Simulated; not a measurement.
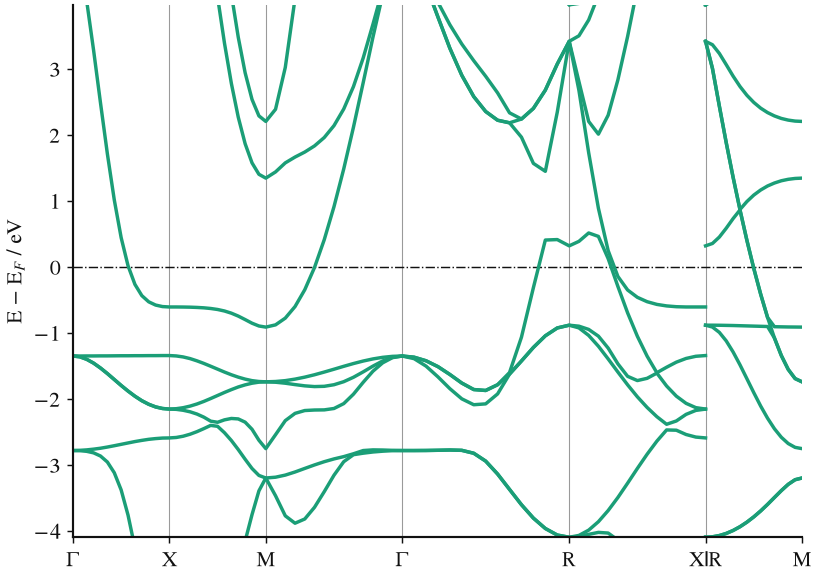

Band structure. Energies are counted from the Fermi level.

Q: What lattice type does the k path imply?

A: A simple cubic lattice: the path Γ–X–M–Γ–R–X|R–M runs through the special points of its Brillouin zone.

System: GaNi, space group Pm-3m, 2 atoms in the cell.

```cif
data_structure
_symmetry_space_group_name_H-M 'P 1'
_symmetry_Int_Tables_number 1
_cell_length_a 2.9180
_cell_length_b 2.9180
_cell_length_c 2.9180
_cell_angle_alpha 90.000
_cell_angle_beta 90.000
_cell_angle_gamma 90.000
_cell_volume 24.85
loop_
_atom_site_label
_atom_site_type_symbol
_atom_site_fract_x
_atom_site_fract_y
_atom_site_fract_z
_atom_site_occupancy
Ga1 Ga 0.50000 0.50000 0.50000 1
Ni1 Ni 0.00000 0.00000 0.00000 1
```

DFT PBE, scalar-relativistic, plane waves, PAW, no spin polarisation, 18×18×18 k mesh, Gaussian smearing of 0.1 eV.

Q: Is there a gap at the Fermi level?

A: A metal: 2 bands cross the Fermi level along this path.

Q: Which levels at M lie nearest to the Fermi level?

A: At M the nearest levels lie 0.92 eV below and 1.34 eV above the Fermi level.

Q: On which lines of the path do bands cross the Fermi level?

A: Bands cross the Fermi level on Γ–X, M–Γ, Γ–R, R–X and R–M, and not on X–M.

The run has no spin polarisation, so a magnetic state may lie lower. The structure is an invented one, so it need not be a known or stable phase.

Cost: the PBE single point behind this (2 atoms in its input) took 32 s (wall time) on one thread of Intel Xeon Platinum 8375C (Ice Lake), with a peak memory of 0.44 GiB. Launch command: `dft run input.yaml --threads 1 --pin off --max-ram 2560MiB --backend cpu --events-out ev --progress --plain --runs-dir out`. The host was shared with other jobs. The program was a development build.
